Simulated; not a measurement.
## C$_{4}$H$_{7}$FS: molecular dynamics (part 3 of 3)

C$_{4}$H$_{7}$FS; RKS PBE-D4/def2-SVP. It belongs to a series of runs on one base structure; here: dynamics from the highest image of the converged band.

Geometry of the input (Å):
```
C  -1.0262  -1.6473  0.8755
C  0.0506  -0.8740  0.6520
C  0.4686  -0.3663  -0.7057
C  -0.0983  1.0108  -1.0304
F  -1.4658  0.9758  -1.0053
S  0.5694  2.4040  -0.1332
H  -1.6464  -2.0187  0.0425
H  -1.3289  -1.9373  1.8939
H  0.6379  -0.5092  1.5147
H  1.5746  -0.3299  -0.7941
H  0.1062  -1.0547  -1.4998
H  1.4379  1.9353  -1.1634
H  0.7408  2.3767  1.3681
```

### Output, continued
```
md step   193: t =    96.50 fs  T =  1716.1 K  F+E_penalty+E_count = -17790.49074256 eV  E_kin = 2.439987 eV  conserved = -17788.05075532 eV  (32 SCF iters, 3 dispersion substeps)
md step   194: t =    97.00 fs  T =  1836.0 K  F+E_penalty+E_count = -17790.66303628 eV  E_kin = 2.610509 eV  conserved = -17788.05252743 eV  (32 SCF iters, 3 dispersion substeps)
md step   195: t =    97.50 fs  T =  1939.4 K  F+E_penalty+E_count = -17790.81282667 eV  E_kin = 2.757504 eV  conserved = -17788.05532301 eV  (32 SCF iters, 3 dispersion substeps)
md step   196: t =    98.00 fs  T =  1999.2 K  F+E_penalty+E_count = -17790.90197116 eV  E_kin = 2.842651 eV  conserved = -17788.05931988 eV  (32 SCF iters, 3 dispersion substeps)
md step   197: t =    98.50 fs  T =  1978.2 K  F+E_penalty+E_count = -17790.87649374 eV  E_kin = 2.812736 eV  conserved = -17788.06375761 eV  (32 SCF iters, 3 dispersion substeps)
md step   198: t =    99.00 fs  T =  1839.6 K  F+E_penalty+E_count = -17790.68150159 eV  E_kin = 2.615607 eV  conserved = -17788.06589436 eV  (32 SCF iters, 3 dispersion substeps)
md step   199: t =    99.50 fs  T =  1577.0 K  F+E_penalty+E_count = -17790.30335659 eV  E_kin = 2.242212 eV  conserved = -17788.06114458 eV  (32 SCF iters, 3 dispersion substeps)
these checks for a lower state are left out or cut short: starts, cluster_reference, orbital_swaps, neighbouring_geometries, increment
1391 factors; their error is unknown
mean field -17789.55228479 eV, -653.7539882742 hartree, gradient 1.2e-5 eV, S^2 0.000000; 0 other end points of the search recorded, 0 dependent functions left out
the calculation of the forces begins
reference -17789.55231732 eV, -653.7539894699 hartree; 28, 28 occupied and 95, 95 virtual orbitals, 1391 factors
1391 factors; their error is unknown
mean field evaluation 1664: about -17789.5520 eV, gradient 3.2e-1 eV
mean field -17789.55228479 eV, -653.7539882742 hartree, gradient 2.8e-5 eV, S^2 0.000000; 1 other end points of the search recorded, 0 dependent functions left out
the calculation of the forces begins
reference -17789.55231732 eV, -653.7539894699 hartree; 28, 28 occupied and 95, 95 virtual orbitals, 1391 factors
md step   200: t =   100.00 fs  T =  1253.2 K  F+E_penalty+E_count = -17789.83044947 eV  E_kin = 1.781857 eV  conserved = -17788.04859232 eV  (32 SCF iters, 3 dispersion substeps)
```

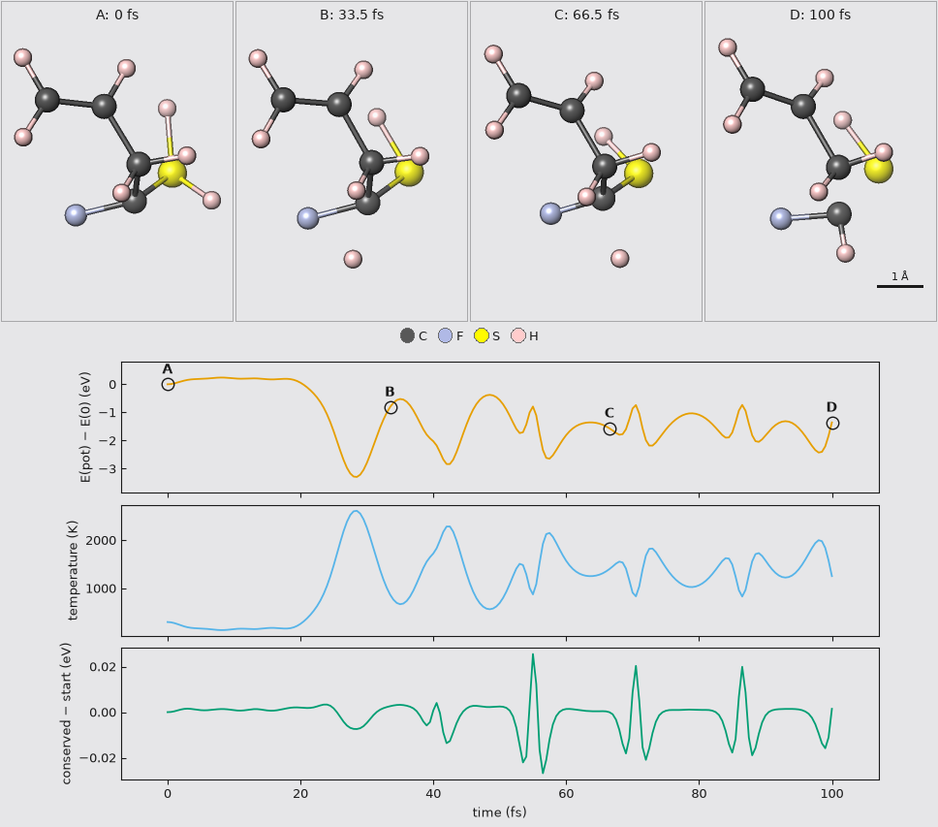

Fig. 1: Frames of the molecular dynamics (ball-and-stick, seen at a tilt) above the curves, on which the letters mark them. The trajectory kept here has 201 frames over 100 fs. The temperature starts at 300 K, ranges from 133 to 2610 K and averages 1395 K over the second half. The potential energy ends 1.354 eV below its first value. The conserved quantity stays within 0.052 eV. After an unweighted best fit of the last frame on the first, the root-mean-square displacement is 0.55 Å, and H12 has moved furthest (1.55 Å).

```
Total energy: -17789.83048201 eV, -653.7642118336 hartree
Atom 0 at    -0.945287    -1.802005     1.038860 Å, force    -0.877074    -0.395446    -0.908458 eV/Å
Atom 1 at    -0.073026    -0.862106     0.688051 Å, force     0.583252     0.955735    -2.262578 eV/Å
Atom 2 at     0.401616    -0.499580    -0.784151 Å, force    -0.456855     1.253448     1.648661 eV/Å
Atom 3 at    -0.115079     1.113277    -1.296856 Å, force     1.341420    -3.522458    10.108100 eV/Å
Atom 4 at    -1.411027     0.992537    -1.112804 Å, force    -3.082025     0.699669     1.014626 eV/Å
Atom 5 at     0.657268     2.514639     0.016186 Å, force    -0.015249    -0.537532    -2.343598 eV/Å
Atom 6 at    -1.431296    -2.299782     0.173582 Å, force    -0.115187    -0.383848     0.467271 eV/Å
Atom 7 at    -1.294944    -2.023999     2.063886 Å, force     0.237954     0.055212    -0.156514 eV/Å
Atom 8 at     0.386990    -0.248125     1.436204 Å, force     0.645263     0.639724     0.886997 eV/Å
Atom 9 at     1.501450    -0.613772    -0.737722 Å, force     0.183234     0.372652    -0.328853 eV/Å
Atom 10 at     0.022232    -1.256046    -1.502558 Å, force    -0.232960     0.275181    -0.132118 eV/Å
Atom 11 at    -0.109017     1.045908    -2.252627 Å, force     2.185923     1.185624    -7.783000 eV/Å
Atom 12 at     0.126547     2.094801     1.191163 Å, force    -0.397696    -0.597962    -0.210536 eV/Å
Dipole moment:     0.018174    -0.202512    -0.049127 e Å
```

### Trajectory as extended XYZ (Å, eV, eV/Å), 8 of the 201 frames kept, from step=0 to step=200
```
13
Properties=species:S:1:pos:R:3:forces:R:3 step=0 time_fs=0.0 energy=-17788.47661 temperature=300.0
C    -1.0262   -1.6473    0.8755   -0.0013   0.0007   0.0012
C     0.0506   -0.8740    0.6520   -0.0007   0.0090  -0.0074
C     0.4686   -0.3663   -0.7057    0.0097  -0.0121   0.0001
C    -0.0983    1.0108   -1.0304    0.0110   0.0226   0.0255
F    -1.4658    0.9758   -1.0053    0.0055   0.0010  -0.0045
S     0.5694    2.4040   -0.1332   -0.0120  -0.0046  -0.0074
H    -1.6464   -2.0187    0.0425    0.0001  -0.0060   0.0006
H    -1.3289   -1.9373    1.8939    0.0010  -0.0044   0.0002
H     0.6379   -0.5092    1.5147   -0.0024   0.0042   0.0002
H     1.5746   -0.3299   -0.7941    0.0012  -0.0088  -0.0036
H     0.1062   -1.0547   -1.4998   -0.0087   0.0036   0.0020
H     1.4379    1.9353   -1.1634    0.0018  -0.0045  -0.0134
H     0.7408    2.3767    1.3681   -0.0053  -0.0008   0.0064
13
Properties=species:S:1:pos:R:3:forces:R:3 step=29 time_fs=14.5 energy=-17788.28757 temperature=167.7
C    -0.9987   -1.6492    0.8632   -0.7444  -0.6788  -0.6639
C     0.0463   -0.8398    0.6759    0.0463  -0.4798  -0.4632
C     0.4959   -0.3218   -0.6683   -0.5599  -0.1046  -0.4226
C    -0.1555    1.0264   -1.0101    0.2166  -0.0963   0.0235
F    -1.5456    0.9684   -1.0532    1.3270   0.1321   0.2953
S     0.6125    2.3812   -0.1331   -0.2022   0.0956   0.4685
H    -1.6261   -1.9840    0.0061    0.1894   0.1536   0.1496
H    -1.2726   -2.1173    1.8161    0.0376   0.2472   0.3331
H     0.6416   -0.5949    1.5426    0.5396   0.4189   0.6264
H     1.6099   -0.1765   -0.6542   -0.4837  -0.1743  -0.2198
H     0.2106   -1.0557   -1.4867    0.2963   0.4060   0.5184
H     1.4037    1.8291   -1.2300   -0.4688   0.0613  -0.0083
H     0.7669    2.3277    1.4431   -0.1936   0.0190  -0.6372
13
Properties=species:S:1:pos:R:3:forces:R:3 step=57 time_fs=28.5 energy=-17791.76825 temperature=2609.8
C    -0.9905   -1.6848    0.8318    0.5083   0.5953   1.2723
C     0.0715   -0.8625    0.7071    0.0616   0.7297   0.2830
C     0.4473   -0.2833   -0.6314    1.2849  -1.3356   0.2953
C    -0.1245    1.0434   -0.9959   -0.1406  -0.3996  -2.2675
F    -1.5132    0.9784   -1.0824    0.2479   0.3474   0.4684
S     0.6328    2.3881   -0.1037    0.2255   1.6601  -0.1747
H    -1.6080   -1.9612   -0.0268   -0.0983  -0.2535  -0.1483
H    -1.2824   -1.9642    1.8684   -0.1645  -0.2522  -0.4838
H     0.6406   -0.4446    1.6100   -0.6416  -0.6971  -0.8319
H     1.5454   -0.1244   -0.7086    0.0397  -0.0904   0.2159
H     0.2723   -1.0324   -1.4259   -0.5187  -0.0326  -0.1396
H     0.2495    1.2022   -2.1015   -0.4370   0.3578   1.5599
H     0.4728    2.1781    1.2322   -0.3673  -0.6293  -0.0489
13
Properties=species:S:1:pos:R:3:forces:R:3 step=86 time_fs=43.0 energy=-17791.15177 temperature=2175.2
C    -0.9885   -1.6934    0.8693    0.1597  -0.0682  -1.0705
C     0.0497   -0.8418    0.7200   -0.3759  -0.0715   0.8650
C     0.5028   -0.3706   -0.6318   -1.2193   0.6430  -0.5110
C    -0.0716    0.9830   -1.2246   -0.1463   0.4160   0.4569
F    -1.5330    1.0282   -1.0042    2.7821  -0.2762  -0.9597
S     0.6368    2.4532   -0.0596   -0.9556  -1.6241  -1.4302
H    -1.4545   -2.1139   -0.0438   -0.1658   0.1942   0.0617
H    -1.4032   -2.0943    1.7930    0.1788   0.0629   0.5764
H     0.5885   -0.5570    1.6484    0.0085   0.3391  -0.3001
H     1.5989   -0.3821   -0.6972    0.2719   0.1508  -0.3068
H     0.0468   -1.0850   -1.3225    0.2328  -0.6555  -0.5758
H     0.2376    1.0578   -2.3884   -0.9126   0.2286   2.2991
H    -0.1341    1.6361    0.7096    0.1418   0.6608   0.8949
13
Properties=species:S:1:pos:R:3:forces:R:3 step=114 time_fs=57.0 energy=-17791.09265 temperature=2125.1
C    -0.9774   -1.7127    0.8752   -0.0024   0.0548   0.6745
C    -0.0007   -0.8041    0.7409   -0.0757  -0.3474  -3.6350
C     0.4535   -0.4440   -0.7451    0.5524   0.3917   0.7888
C    -0.0003    0.9425   -1.2295   -1.7540   1.2576   3.7804
F    -1.4500    1.0639   -0.9344    1.9779  -0.4701  -1.9397
S     0.5872    2.4373   -0.0779   -0.2808  -1.0367   0.3572
H    -1.5548   -2.1112    0.0174    0.2830  -0.0290   0.1699
H    -1.2290   -2.0637    1.8896   -0.3141  -0.0148  -0.0522
H     0.5188   -0.3226    1.5384    0.6026   0.4194   1.0154
H     1.5674   -0.3512   -0.8468   -0.1471  -0.2205   0.4527
H     0.2312   -1.3242   -1.4144   -0.4407   0.7302   0.0814
H     0.4769    1.4521   -2.0879   -0.9590  -0.8169  -1.0414
H    -0.3105    2.1514    0.9568    0.5580   0.0818  -0.6519
13
Properties=species:S:1:pos:R:3:forces:R:3 step=143 time_fs=71.5 energy=-17790.04257 temperature=1390.5
C    -0.9427   -1.6991    0.9351   -0.7526  -0.4793  -0.1147
C    -0.0369   -0.8044    0.5378    0.3339  -0.4343   3.6830
C     0.4264   -0.4239   -0.7485    0.5418   0.0279  -0.2264
C    -0.0329    1.0493   -0.9151    0.2557  -3.0891   2.7548
F    -1.3244    1.0456   -1.0043   -5.5941  -0.2035   0.6108
S     0.5509    2.3845   -0.1065    2.6365   3.7453   1.4993
H    -1.4363   -2.2862    0.1461   -0.1914  -0.2705   0.0510
H    -1.2883   -1.8684    1.9822    0.3325   0.2073  -0.4349
H     0.4660   -0.1823    1.3503   -0.3929  -0.4773  -0.5024
H     1.5501   -0.5190   -0.7559   -0.5124   0.2486  -0.5035
H    -0.0745   -0.9147   -1.6284    0.4619  -0.2232   0.5016
H     0.1780    0.9658   -1.8541    3.0572   1.8727  -6.9747
H    -0.1790    2.5910    1.0423   -0.1760  -0.9246  -0.3437
13
Properties=species:S:1:pos:R:3:forces:R:3 step=171 time_fs=85.5 energy=-17789.83106 temperature=1244.3
C    -0.9956   -1.7583    0.9684    1.6845   0.6684  -0.3587
C    -0.0250   -0.8554    0.6051   -0.8042   0.1348   0.5880
C     0.4341   -0.3991   -0.7654   -0.2724  -0.8937   0.2845
C     0.1043    1.0043   -1.0685   -5.5249  -0.8752   5.3679
F    -1.5192    1.0025   -1.0321    3.4589   0.4285  -0.8610
S     0.6209    2.4669   -0.0712   -1.0820  -0.8304   1.8271
H    -1.4447   -2.6143    0.4236    0.0706   0.5727  -0.3251
H    -1.2150   -1.6866    2.0279   -0.3906  -0.3797   0.6205
H     0.3077   -0.1825    1.4592   -0.1051  -0.4853  -0.7679
H     1.4925   -0.5345   -1.0581    0.3455  -0.2248   0.5031
H    -0.1336   -0.9476   -1.5306   -0.1438  -0.3941  -0.2868
H     0.6722    1.4929   -1.6834    2.4573   1.6223  -7.1002
H    -0.2550    2.0020    0.8756    0.3060   0.6565   0.5087
13
Properties=species:S:1:pos:R:3:forces:R:3 step=200 time_fs=100.0 energy=-17789.83045 temperature=1253.2
C    -0.9453   -1.8020    1.0389   -0.8771  -0.3954  -0.9085
C    -0.0730   -0.8621    0.6881    0.5833   0.9557  -2.2626
C     0.4016   -0.4996   -0.7842   -0.4569   1.2534   1.6487
C    -0.1151    1.1133   -1.2969    1.3414  -3.5225  10.1081
F    -1.4110    0.9925   -1.1128   -3.0820   0.6997   1.0146
S     0.6573    2.5146    0.0162   -0.0152  -0.5375  -2.3436
H    -1.4313   -2.2998    0.1736   -0.1152  -0.3838   0.4673
H    -1.2949   -2.0240    2.0639    0.2380   0.0552  -0.1565
H     0.3870   -0.2481    1.4362    0.6453   0.6397   0.8870
H     1.5014   -0.6138   -0.7377    0.1832   0.3727  -0.3289
H     0.0222   -1.2560   -1.5026   -0.2330   0.2752  -0.1321
H    -0.1090    1.0459   -2.2526    2.1859   1.1856  -7.7830
H     0.1265    2.0948    1.1912   -0.3977  -0.5980  -0.2105
```

The PBE-D4/def2-SVP dynamics run behind this (13 atoms in its input) needed 7.2 min of wall time on 2 threads of Arm Neoverse V2, with a peak memory of 0.16 GiB. Launch command: `dft run input.yaml --threads 2 --pin off --max-ram 3072MiB --backend cpu --events-out ev --progress --plain --runs-dir out`. The host was shared, so the time is rough. The program was a development build.
